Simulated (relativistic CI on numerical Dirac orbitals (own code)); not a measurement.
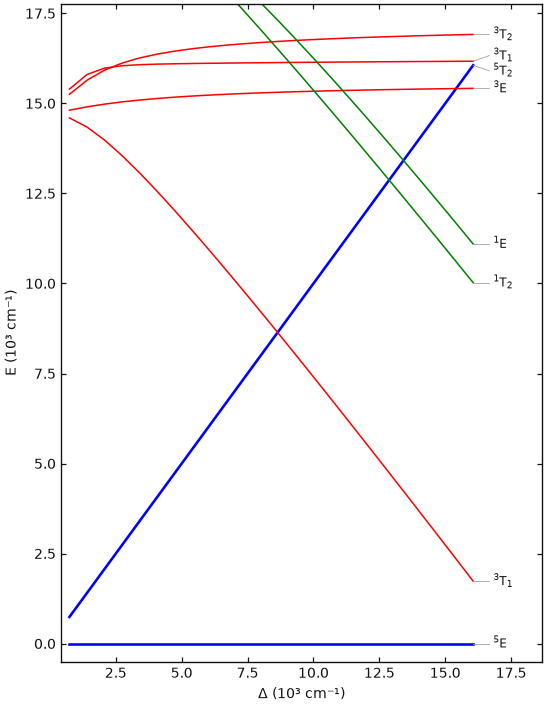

Energies of the terms of d⁶ in a tetrahedral field as Δ is swept, with B = 740 cm⁻¹, C = 2,930 cm⁻¹. Parametric ligand-field model of a d shell (Racah B and C, crystal field, no spin-orbit coupling), computed by exact diagonalisation. Parity subscripts are left off.

Question: Describe the ground state along the sweep.

Answer: The ground term is ⁵E over the whole range. At Δ = 15,390 cm⁻¹ the lowest spin-allowed transitions from ⁵E go to ⁵T₂ at 15,400 cm⁻¹ (650 nm).
